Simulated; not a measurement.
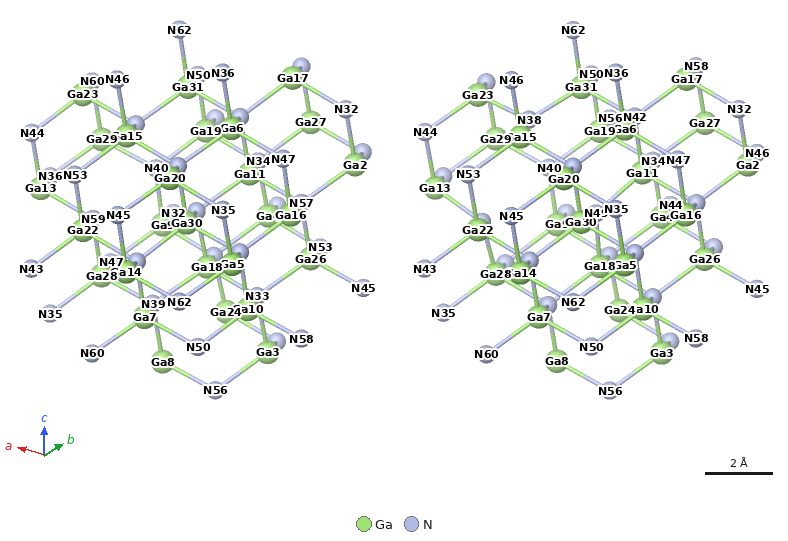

Two geometries of a defect cell of composition Ga31N31, drawn at one scale. One is the start of a relaxation, the other its converged end. The picture is a ball-and-stick view of the atoms within 5.8 Å of the atom that moves most (axes of the cell of the calculation (origin shifted)), seen from a free direction.

The calculation used an electronic-structure code, DFT, PBEsol, PAW, plane waves. Settings: plane-wave cutoff 420 eV; k-point mesh 1 × 1 × 1; mesh shifted by (0.25, 0.25, 0.25); no spin polarisation; atoms relaxed in a fixed cell; force threshold 0.03 eV/Å; at most 80 steps.

Q: Which of the two is the end point?

A: The right one is the relaxed one. After 4 geometry steps the energy has fallen by 1.399 eV per cell of the calculation. The largest force component goes from 1.5 to 0.007 eV/Å. An N atom moves most: 0.18 Å along [−1 1 −1]. By element the largest moves are N 0.18 Å, Ga 0.06 Å. The cell stays as it was. Near-neighbour distances that change, for instance: Ga–N 1.866 → 1.969 Å, Ga–N 1.979 → 1.879 Å, Ga–N 1.960 → 1.874 Å, Ga–N 1.916 → 1.999 Å. Among the angles between lasting bonds that change: Ga–N–Ga 107.0° → 114.7°, N–Ga–N 111.0° → 104.3°, Ga–N–Ga 108.2° → 114.5°. Cost: 7.3 s on 1 × NVIDIA GB300 Max-Q with 8 threads of Arm Neoverse-V2, peak memory 1.9 GiB.
